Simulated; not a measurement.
# Simulated STM of 1T-HgI2, 2 layers, AB

Aim: Tersoff-Hamann images and vacuum spectra of 1T-HgI2, 2 layers, AB.

Main program and level: unnamed code; plane-wave DFT, LDA, built-in PAW, in the first sound run; inputs show where later runs differ.

## 1. Starting point

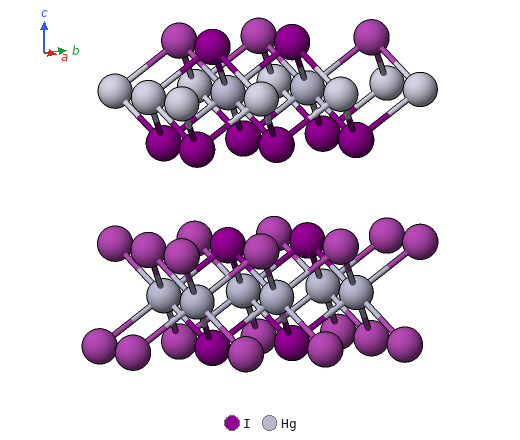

Start, viewed from the side, with the c axis up; iodine purple, mercury light grey. 1×2×1 cells are drawn. Some periodic images of atoms are drawn too.

The cell holds 6 atoms: 4 I and 2 Hg. Cell: a = 3.708 Å, b = 3.708 Å, c = 50.242 Å, α = 90.0°, β = 90.0°, γ = 120.0°. Vacuum lies along c.

## 2. Relaxation

The starting cell is a guess, so the in-plane lattice and the atoms are relaxed first, with the slab cut off from its images along the normal.

File input.yaml:

```yaml
crystal:
  lattice:
    - [3.707964, 0.0, 0.0]
    - [-1.853982, 3.2111910203, 0.0]
    - [0.0, 0.0, 50.2421094175]
  atoms:
    - { symbol: I, position: [0.6666666667, 0.3333333333, 0.4040435451] }
    - { symbol: Hg, position: [0.0, 0.0, 0.4356012836] }
    - { symbol: I, position: [0.3333333333, 0.6666666667, 0.4671590222] }
    - { symbol: I, position: [0.0, 0.0, 0.5328409778] }
    - { symbol: Hg, position: [0.3333333333, 0.6666666667, 0.5643987164] }
    - { symbol: I, position: [0.6666666667, 0.3333333333, 0.5959564549] }
  periodic: [true, true, false]
kpoints:
  mp_grid: { grid: [9, 9, 1] }
hamiltonian:
  xc: lda
scf:
  occupations: { method: fermi_dirac, width: 0.05 }
  convergence: { dr2_threshold: 1.0e-09 }
relax:
  f_tol: 0.015
  max_steps: 90
  cell: {}
output:
  write_potential: true
  write_density: true
  volumetric_format: npy
```

Started as:

```bash
dft run input.yaml --threads 2 --pin off --max-ram 3072MiB --backend cpu --events-out ev --progress --plain --runs-dir out
```

Numbers of over 12 decimals in the logs are rounded to 6 here.

Output:

```text
Warning: relax.cell: scf.convergence.dr2_threshold = 1e-9 eV is looser than the 1.55515971828e-10 eV advised for a relaxation that steers and ends on the stress (1e-10 eV for each atom of the cell: 6, times the square of relax.cell.stress_2d_tol = 0.05 N/m over 19.6 Å (the atoms' height at the walk's start and 5 Å past either face), 2.546e-2 GPa, over a crystal's default 0.05). What an SCF threshold leaves in a stress goes as its square root, and in the free energy as the threshold itself, and one threshold admits the most on a small cell: [figures from the program's tests cut] Set scf.convergence.dr2_threshold to 1.55515971828e-10 eV or tighter. [rest of the remark cut]
Engine: dft, aarch64-unknown-linux-gnu
Pseudopotentials: kind: paw
Pseudopotential: I, paw, valence charge 17, recommended cutoff 420 eV (normal), I.paw
Pseudopotential: Hg, paw, valence charge 20, recommended cutoff 420 eV (normal), Hg.paw
Functional definition: SPW92
  exchange = slater_x
  correlation = pw_c
Crystal: 6 atoms, lattice volume = 598.232 Å³
Basis set: ecut = 420 eV, 11723 PW (Γ)
Bands: 65, of which v1, the nominal top of the filled ones, is band 54 counted from 1 (53 counted from 0)
Symmetry: 12 space group operations
Space group: P-3m1 (ITA 164), of the structure as read, at distance tolerance 8.4e-5 Å
k-points: 12 of 81
Non-local potential: I, projectors of the file, l = 0: 2, l = 1: 2, l = 2: 2, l = 3: 2
Non-local potential: Hg, projectors of the file, l = 0: 3, l = 1: 2, l = 2: 2, l = 3: 1
PAW form: soft (Blöchl's): semilocal exchange-correlation on the pseudo side does not see the compensation charge
PAW frozen core: I, regenerated for the run's functional, and the local potential with it (the file was generated under x = pbe(κ = 0.804, μ = 0.219515), c = pbe(β = 0.066725))
PAW frozen core: Hg, regenerated for the run's functional, and the local potential with it (the file was generated under x = pbe(κ = 0.804, μ = 0.219515), c = pbe(β = 0.066725))
PAW one-centre angular grid: I, 590 points (default); XC on 64 Gauss nodes
PAW one-centre angular grid: Hg, 590 points (default); XC on 64 Gauss nodes
Initial density: superposition of atomic densities (neutral atoms: chi_scale 0, normalization atom), corrected by the library's trained network
Initial wavefunctions: pseudopotential atomic-orbital guess
Functional: x = slater, c = lda
SCF iter   1: F=—  HF=-56465.715968 eV  |F-HF|=—  |Δ(HF+E_count)|=         —  Δρ=2.82e-3  dr2=3.14e-2  ethr=1.77e-3  ⟨swp⟩=19.6  Hψ=5895  notcnv=0  defer=28
preconditioner: auto → Resta (q_TF=auto, 2.051 Å⁻¹)  ε∞=1.9  [insulator: Δε(μ)=0.569 eV  Ē_g=11.806 eV  σ=0.050 eV  W_gap=0.99  n_scr=86 (ndim 8)  ℏωp=10.9 eV  f_vac=0.732  D(μ)=0.01/eV (n_scr^D=0)  ε∞_Penn≈1.9  vacuum switching on, ρ_ref=1.0e-2 e/Å³]
SCF iter   2: F=—  HF=-56465.715279 eV  |F-HF|=—  |Δ(HF+E_count)|=   6.90e-4  Δρ=1.32e-3  dr2=5.72e-3  ethr=2.91e-5  ⟨swp⟩=3.9  Hψ=2078  notcnv=0  defer=60
SCF iter   3: F=—  HF=-56465.715550 eV  |F-HF|=—  |Δ(HF+E_count)|=   2.71e-4  Δρ=5.85e-4  dr2=7.23e-3  ethr=5.30e-6  ⟨swp⟩=4.3  Hψ=1801  notcnv=0  defer=60
SCF iter   4: F=—  HF=-56465.714868 eV  |F-HF|=—  |Δ(HF+E_count)|=   6.82e-4  Δρ=2.48e-4  dr2=5.64e-4  ethr=5.30e-6  ⟨swp⟩=2.8  Hψ=1002  notcnv=0  defer=60
SCF iter   5: F=—  HF=-56465.714881 eV  |F-HF|=—  |Δ(HF+E_count)|=   1.27e-5  Δρ=7.21e-5  dr2=2.65e-5  ethr=5.22e-7  ⟨swp⟩=2.9  Hψ=1122  notcnv=0  defer=60
SCF iter   6: F=—  HF=-56465.714899 eV  |F-HF|=—  |Δ(HF+E_count)|=   1.88e-5  Δρ=1.63e-5  dr2=1.83e-6  ethr=2.45e-8  ⟨swp⟩=3.6  Hψ=1544  notcnv=0  defer=60
SCF iter   7: F=—  HF=-56465.714968 eV  |F-HF|=—  |Δ(HF+E_count)|=   6.86e-5  Δρ=5.47e-6  dr2=1.79e-7  ethr=1.69e-9  ⟨swp⟩=3.4  Hψ=1689  notcnv=0  defer=60
SCF iter   8: F=—  HF=-56465.714968 eV  |F-HF|=—  |Δ(HF+E_count)|=   2.72e-8  Δρ=1.76e-6  dr2=1.67e-8  ethr=1.65e-10  ⟨swp⟩=3.8  Hψ=1663  notcnv=0  defer=60
SCF iter   9: F=-56465.714968 eV  HF=-56465.714968 eV  |F-HF|=2.04e-9  |Δ(HF+E_count)|=  8.22e-10  Δρ=4.85e-7  dr2=8.93e-10  ethr=1.00e-12  ⟨swp⟩=11.4  Hψ=6499  notcnv=0
SCF 1 converged in 9 iterations: F = -56465.714968 eV  dr2 = 8.93e-10
  greatest PAW one-centre occupation: 1.000 electrons in one spin orbital (limit 2), on the I atom at site 3 (counted from 0), in its partial waves of l = 2
relax step   1: F+E_penalty+E_count = -56465.71496811 eV  Δ(F+E_penalty+E_count) = +0.000e0 eV  max|allowed force component| = 3.819e0 eV/Å  Δτ_max = 0.0000 Å  P = +37.808 N/m  Ω = 598.232 Å³  fix = [c, alpha, beta]  reactions: c +0.000 N/m  (9 SCF iters, accepted)
Crystal: 6 atoms, lattice volume = 623.752 Å³
Basis set: ecut = 420 eV, 12239 PW (Γ)
Initial density: handed on by an earlier stage of this run
Initial wavefunctions: those handed on with the density
iter 1 solved again at ethr=5.33e-5 eV; its pass at ethr=3.10e-3 eV (dr2=5.75e-2 eV) is discarded
SCF iter   1: F=—  HF=-56468.288920 eV  |F-HF|=—  |Δ(HF+E_count)|=         —  Δρ=3.85e-3  dr2=6.22e-2  ethr=5.33e-5  ⟨swp⟩=5.5  Hψ=5266  notcnv=0  defer=1
preconditioner: auto → LDOS  [insulator: Δε(μ)=0.270 eV  Ē_g=11.174 eV  σ=0.050 eV  W_gap=0.87  n_scr=98 (ndim 8)  ℏωp=10.7 eV  f_vac=0.725  D(μ)=0.25/eV (n_scr^D=4)  ε∞_Penn≈1.9  β→1.0]
SCF iter   2: F=—  HF=-56468.283938 eV  |F-HF|=—  |Δ(HF+E_count)|=   4.98e-3  Δρ=1.94e-3  dr2=4.38e-2  ethr=5.33e-5  ⟨swp⟩=5.5  Hψ=2177  notcnv=0  defer=5
SCF iter   3: F=—  HF=-56468.272516 eV  |F-HF|=—  |Δ(HF+E_count)|=   1.14e-2  Δρ=5.55e-4  dr2=5.71e-3  ethr=4.05e-5  ⟨swp⟩=4.0  Hψ=1836  notcnv=0  defer=52
SCF iter   4: F=—  HF=-56468.271390 eV  |F-HF|=—  |Δ(HF+E_count)|=   1.13e-3  Δρ=1.87e-4  dr2=3.57e-4  ethr=5.29e-6  ⟨swp⟩=3.0  Hψ=1469  notcnv=0  defer=52
SCF iter   5: F=—  HF=-56468.271274 eV  |F-HF|=—  |Δ(HF+E_count)|=   1.16e-4  Δρ=4.03e-5  dr2=1.06e-5  ethr=3.30e-7  ⟨swp⟩=3.2  Hψ=1566  notcnv=0  defer=52
SCF iter   6: F=—  HF=-56468.271288 eV  |F-HF|=—  |Δ(HF+E_count)|=   1.42e-5  Δρ=1.95e-5  dr2=7.45e-6  ethr=9.80e-9  ⟨swp⟩=3.9  Hψ=1584  notcnv=0  defer=52
SCF iter   7: F=—  HF=-56468.271353 eV  |F-HF|=—  |Δ(HF+E_count)|=   6.46e-5  Δρ=5.97e-6  dr2=1.20e-7  ethr=6.90e-9  ⟨swp⟩=2.8  Hψ=1107  notcnv=0  defer=52
SCF iter   8: F=—  HF=-56468.271353 eV  |F-HF|=—  |Δ(HF+E_count)|=   2.27e-8  Δρ=1.65e-6  dr2=1.02e-8  ethr=1.11e-10  ⟨swp⟩=3.5  Hψ=1632  notcnv=0  defer=52
SCF iter   9: F=-56468.271353 eV  HF=-56468.271353 eV  |F-HF|=1.89e-10  |Δ(HF+E_count)|=   3.24e-9  Δρ=2.88e-7  dr2=1.86e-10  ethr=1.00e-12  ⟨swp⟩=10.8  Hψ=6299  notcnv=0
SCF 2 converged in 9 iterations: F = -56468.271353 eV  dr2 = 1.86e-10
[...]
relax step   5: F+E_penalty+E_count = -56469.45820327 eV  Δ(F+E_penalty+E_count) = -2.474e-2 eV  max|allowed force component| = 3.122e-2 eV/Å  Δτ_max = 0.1213 Å  P = +0.046 N/m  Ω = 756.052 Å³  energy of the carried Pulay correction = -1.097e-2 eV  fix = [c, alpha, beta]  reactions: c +0.000 N/m  (9 SCF iters, accepted)
relax step   6: F+E_penalty+E_count = -56469.45834797 eV  Δ(F+E_penalty+E_count) = -1.447e-4 eV  max|allowed force component| = 2.142e-2 eV/Å  Δτ_max = 0.0075 Å  P = -0.006 N/m  Ω = 756.691 Å³  energy of the carried Pulay correction = -1.101e-2 eV  fix = [c, alpha, beta]  reactions: c -0.000 N/m  (7 SCF iters, accepted)
relax step   7: F+E_penalty+E_count = -56469.45842146 eV  Δ(F+E_penalty+E_count) = -7.349e-5 eV  max|allowed force component| = 2.579e-3 eV/Å  Δτ_max = 0.0042 Å  P = +0.006 N/m  Ω = 756.853 Å³  energy of the carried Pulay correction = -1.102e-2 eV  fix = [c, alpha, beta]  reactions: c +0.000 N/m  (6 SCF iters, accepted)
relax step   8: F+E_penalty+E_count = -56469.48520821 eV  Δ(F+E_penalty+E_count) = -2.679e-2 eV  max|allowed force component| = 1.824e-3 eV/Å  Δτ_max = 0.0000 Å  P = +0.547 N/m  Ω = 756.853 Å³  fix = [c, alpha, beta]  reactions: c +0.000 N/m  stress off target by 5.47e-1 N/m on what of the cell is left free  SCF on the basis re-selected at this cell (its energy is not comparable with the rows above)  (8 SCF iters)
relax step   9: F+E_penalty+E_count = -56469.48805024 eV  Δ(F+E_penalty+E_count) = -2.842e-3 eV  max|allowed force component| = 3.072e-3 eV/Å  Δτ_max = 0.0196 Å  P = +0.172 N/m  Ω = 764.262 Å³  energy of the carried Pulay correction = -4.222e-4 eV  fix = [c, alpha, beta]  reactions: c +0.000 N/m  (8 SCF iters, accepted)
relax step  10: F+E_penalty+E_count = -56469.48824474 eV  Δ(F+E_penalty+E_count) = -1.945e-4 eV  max|allowed force component| = 8.449e-3 eV/Å  Δτ_max = 0.0187 Å  P = +0.031 N/m  Ω = 768.104 Å³  energy of the carried Pulay correction = -6.389e-4 eV  fix = [c, alpha, beta]  reactions: c +0.000 N/m  (8 SCF iters, accepted)
iter 1 solved again at ethr=9.98e-7 eV; its pass at ethr=3.10e-3 eV (dr2=1.08e-3 eV) is discarded
SCF iter   1: F=—  HF=-56469.479691 eV  |F-HF|=—  |Δ(HF+E_count)|=         —  Δρ=2.21e-4  dr2=8.64e-6  ethr=9.98e-7  ⟨swp⟩=5.4  Hψ=8050  notcnv=0  defer=1
preconditioner: auto → Resta (q_TF=auto, 1.967 Å⁻¹)  ε∞=1.8  [insulator: Δε(μ)=1.053 eV  Ē_g=10.500 eV  σ=0.050 eV  W_gap=1.00  n_scr=120 (ndim 8)  ℏωp=9.7 eV  f_vac=0.727  D(μ)=0.00/eV (n_scr^D=0)  ε∞_Penn≈1.8  vacuum switching on, ρ_ref=8.0e-3 e/Å³]
SCF iter   2: F=—  HF=-56469.485100 eV  |F-HF|=—  |Δ(HF+E_count)|=   5.41e-3  Δρ=1.11e-4  dr2=2.44e-6  ethr=8.00e-9  ⟨swp⟩=3.2  Hψ=1692  notcnv=0  defer=2
SCF iter   3: F=—  HF=-56469.488619 eV  |F-HF|=—  |Δ(HF+E_count)|=   3.52e-3  Δρ=1.66e-5  dr2=6.79e-6  ethr=2.26e-9  ⟨swp⟩=4.8  Hψ=1690  notcnv=0  defer=5  recentre
SCF iter   4: F=—  HF=-56469.488810 eV  |F-HF|=—  |Δ(HF+E_count)|=   1.91e-4  Δρ=5.29e-6  dr2=9.78e-8  ethr=2.26e-9  ⟨swp⟩=2.2  Hψ=1002  notcnv=0  defer=5
SCF iter   5: F=—  HF=-56469.488873 eV  |F-HF|=—  |Δ(HF+E_count)|=   6.24e-5  Δρ=1.19e-6  dr2=1.49e-8  ethr=9.06e-11  ⟨swp⟩=3.2  Hψ=1341  notcnv=0  defer=5
SCF iter   6: F=—  HF=-56469.488876 eV  |F-HF|=—  |Δ(HF+E_count)|=   3.01e-6  Δρ=3.90e-7  dr2=1.48e-9  ethr=1.38e-11  ⟨swp⟩=3.2  Hψ=1321  notcnv=0  defer=5
SCF iter   7: F=-56469.488876 eV  HF=-56469.488876 eV  |F-HF|=8.73e-10  |Δ(HF+E_count)|=   2.80e-7  Δρ=1.70e-7  dr2=3.83e-10  ethr=1.00e-12  ⟨swp⟩=28.1  Hψ=6230  notcnv=0
SCF 11 converged in 7 iterations: F = -56469.488876 eV  dr2 = 3.83e-10
relax step  11: F+E_penalty+E_count = -56469.48887585 eV  Δ(F+E_penalty+E_count) = -6.311e-4 eV  max|allowed force component| = 8.417e-3 eV/Å  Δτ_max = 0.0000 Å  P = +0.029 N/m  Ω = 768.104 Å³  fix = [c, alpha, beta]  reactions: c +0.000 N/m  stress off target by 2.85e-2 N/m on what of the cell is left free  SCF on the basis re-selected at this cell (its energy is not comparable with the rows above)  (7 SCF iters)
basis re-selected at this cell: Δ(F+E_penalty+E_count) = -6.311e-4 eV, ΔP = -0.002 N/m vs the last step (what re-selecting the basis moved, of the pressure what is left beyond the Pulay correction that the steps carried, after the strain that the cell walked since its last selection, with what the two solves' SCF thresholds leave and, on support functions, any second-order correction that the steps lacked; it is no m [...]
WARN: The output density's exchange-correlation potential varies sharply where the density is thin. Do not read a vacuum level from v_tot or v_xc, or from such a field of the output density. On a cell that repeats whose density bears no net charge and no dipole along the vacuum's axis use v_es (v_loc + v_h of the components); under efield.dipole_correction with no amplitude use v_es + v_field, which holds any externa [...]
SCF converged after 7 iterations
Free energy (F): -56469.488876 eV
Harris-Foulkes:  -56469.488876 eV  (|F-HF|=8.73e-10)
Internal energy: -56469.488870 eV  (E = F + TS)
E sigma→0 (E₀):  -56469.488873 eV
Entropy (-TS):   -0.000005 eV (-0.001 meV/atom)
Fermi energy:    -5.544245 eV
--- Per-component energies (eV) ---
  E_band       = -3898.047720
  E_kinetic    = 1966.922018
  E_local      = -594472.077932  (includes V_loc(G=0)·N_el)
  E_nonlocal   = -180.918117
  E_hartree    = 296196.320061
  E_xc         = -945.957691
  E_vxc        = -1037.057435  (∫ρ·V_xc dr)
  E_paw        = -37947.494942  (= ΣΔE_a)
  E_vpaw       = -2567.557630  (= ΣTr[D̂ρ^β])
  E_aug_tail   = 0.001994  (compensation charges beyond the density's cutoff)
  E_ewald      = 278909.438693
  E_core_change = 4.277046  (= ΣΔE_core)
  E_smearing   = -0.000005  (= −TS)
  E_closure    = 0.000000  (closes the sum)
  Σ components = -56469.488876   (vs F -56469.488876, Δ=0.00e0)
--- Forces (eV/Å), atoms counted from 1 ---
  atom   1  I     -0.00000000    -0.00000000    -0.00841705
  atom   2  Hg    -0.00000000    -0.00000000     0.00162901
  atom   3  I      0.00000000     0.00000000     0.00828687
  atom   4  I     -0.00000000    -0.00000000    -0.00828687
  atom   5  Hg    -0.00000000     0.00000000    -0.00162901
  atom   6  I     -0.00000000     0.00000000     0.00841705
  max |Σ_I F_I| component: 1.19e-17 eV/Å
--- 2D stress c σ (N/m, compression-positive) ---
        0.028525       0.000000       0.000000
        0.000000       0.028525       0.000000
        0.000000       0.000000       0.000000
  P = ½ c Tr σ = 0.0285 N/m
--- Band table (eV; the first three rows and the last of 12) ---
  k-point 0: bands = [... 50 lower, -6.1847, -6.1847, -6.0763, -6.0763, -4.5333, -3.7603, -2.1064, -2.0048, ... 7 higher]
  k-point 1: bands = [... 50 lower, -6.5855, -6.4646, -6.2435, -6.1091, -4.1098, -3.6666, -1.6350, -1.4866, ... 7 higher]
  k-point 2: bands = [... 50 lower, -7.2016, -6.4936, -6.3529, -6.1695, -3.9571, -3.8749, -1.4968, -1.0982, ... 7 higher]
  k-point 11: bands = [... 50 lower, -7.0164, -6.8798, -6.8798, -6.7040, -4.1453, -4.1453, -0.8781, -0.4071, ... 7 higher]
  the weakly bound empty levels are not read free of the cell's end (no_gap_told)
--- Relaxed structure (9 steps of the walk, 9 accepted, 2 SCFs on fresh bases) ---
  F+E_penalty+E_count = -56469.48887585 eV   max|allowed force component| = 8.417e-3 eV/Å   (the final SCF, on the basis selected at the relaxed cell)
  cell:  # Å, volume = 768.1044 Å³
    - [4.201563, 0.0, 0.0]
    - [-2.100781, 3.638660, 0.0]
    - [0.0, 0.0, 50.2421094175]
  atoms:
    - { symbol: I, position: [0.666667, 0.333333, 0.400071] }
    - { symbol: Hg, position: [0, 0, 0.434010] }
    - { symbol: I, position: [0.333333, 0.666667, 0.468059] }
    - { symbol: I, position: [0, 0, 0.531941] }
    - { symbol: Hg, position: [0.333333, 0.666667, 0.565990] }
    - { symbol: I, position: [0.666667, 0.333333, 0.599929] }
```

Run time: 5.6 min. Hardware: 2 threads of Arm Neoverse N1, shared host; peak memory 1.2 GiB.

Relaxation path:

```csv
step,energy less that of the first step (eV),largest force component (eV/Å),volume (Å³)
1,0.0000,3.8185,598.23
2,-2.5564,1.0672,623.75
3,-3.4615,0.4354,684.70
4,-3.7185,0.0712,746.92
5,-3.7432,0.0312,756.05
6,-3.7434,0.0214,756.69
7,-3.7435,0.0026,756.85
8*,-3.7702,0.0018,756.85
9,-3.7731,0.0031,764.26
10,-3.7733,0.0084,768.10
11*,-3.7739,0.0084,768.10
```

Relaxation steps marked * repeat the geometry before them on a plane-wave basis chosen anew for their cell, so energy and pressure can jump there.

Forces are held to the 12 operations that the run works with; a distortion that breaks them can't arise in this run.

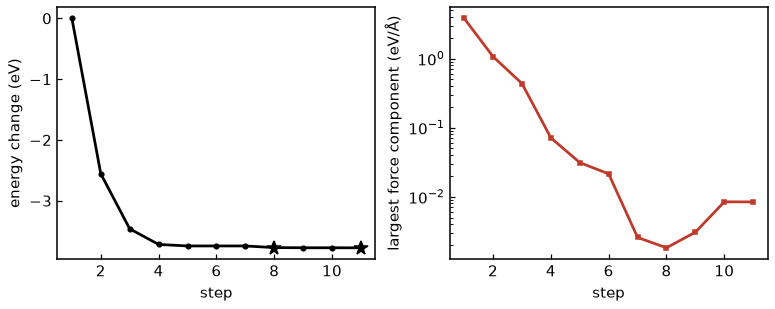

Energy and largest force along the relaxation. Stars mark steps on a basis chosen anew.

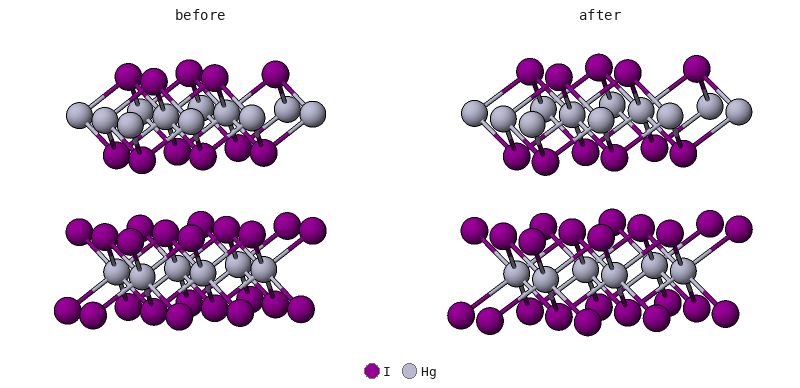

The structure before and after the relaxation, drawn at the same scale.

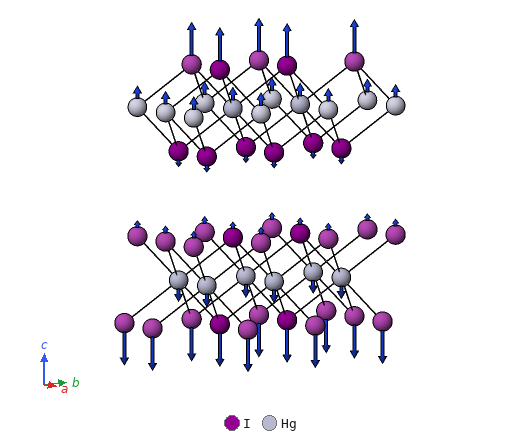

Displacements in the relaxation, exaggerated, measured against the changing cell; the longest in the cell stands for 0.20 Å. 1×2×1 cells are drawn. Some periodic images of atoms are drawn too.

```csv
cell as run,before,after,change
a (Å),3.708,4.202,+13.3 %
b (Å),3.708,4.202,+13.3 %
```

The atoms that moved most (Å, along periodic axes as changes of fractional coordinates times the final cell, across vacuum about the mean position):

```csv
atom,dx,dy,dz,length
I6,0.000,0.000,0.200,0.200
I1,0.000,0.000,-0.200,0.200
Hg2,0.000,0.000,-0.080,0.080
Hg5,0.000,0.000,0.080,0.080
I4,0.000,0.000,-0.045,0.045
I3,0.000,0.000,0.045,0.045
```

The relaxed structure:

```xyz
6
Lattice="4.2016 0.0000 0.0000 -2.1008 3.6387 0.0000 0.0000 0.0000 50.2421" Properties=species:S:1:pos:R:3
I     2.1008    1.2129   20.1004
Hg    0.0000    0.0000   21.8056
I     0.0000    2.4258   23.5163
I     0.0000    0.0000   26.7258
Hg    0.0000    2.4258   28.4365
I     2.1008    1.2129   30.1417
```

The lattice constant a goes from 3.708 to 4.202 Å.

(Continued in part 2 of 3.)

[Logs are printed without paths, hosts, clocks, repeated set-up lines and the standing remarks that a program may print on its own settings, such as how far it seeks lower states.]

[Hosts, paths, dates, database ids (printed as entryN), source tags and the programs' standing remarks are cut or masked in the printed files.]
